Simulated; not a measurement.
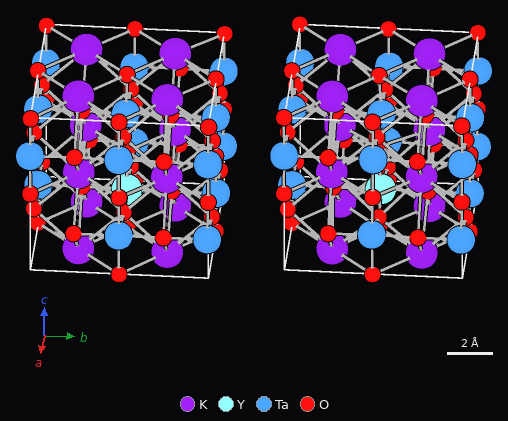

Two geometries of a defect cell of composition K8YTa7O24, drawn at one scale. One is the start of a relaxation, the other its converged end. Style: ball-and-stick. Shown: the cell of the calculation (origin shifted), from a free direction.

These are results of DFT, PBEsol, PAW, plane waves, not measurements. Set-up: plane-wave cutoff 420 eV; k-point mesh 1 × 1 × 1; mesh shifted by (0.25, 0.25, 0.25); no spin polarisation; atoms relaxed in a fixed cell; force threshold 0.03 eV/Å; at most 80 steps.

> Which one is relaxed?

The right one is the relaxed one. After 6 geometry steps the energy has fallen by 2.333 eV per cell of the calculation. The largest force component goes from 6.2 to 0.027 eV/Å. The largest move is that of an O atom, 0.26 Å along [−2 −1 1]. Largest moves by element: O 0.26 Å, Ta 0.09 Å, K 0.06 Å, Y 0.01 Å. The cell stays as it was. Near-neighbour distances that change, for instance: K–O 2.760 → 3.029 Å, K–O 2.788 → 3.035 Å, K–O 2.813 → 3.047 Å, K–O 2.853 → 2.639 Å. Bond angles that change, for instance: O–Ta–O 179.4° → 163.1°, Y–O–Ta 178.8° → 165.2°, O–Ta–O 177.6° → 164.6°. The run took 32 s on 7 threads of Arm Neoverse-V2, peak memory 1.1 GiB.

Limits of the set-up: the periodic images lie only 8.0 Å apart, so the values are limited by the cell's size.
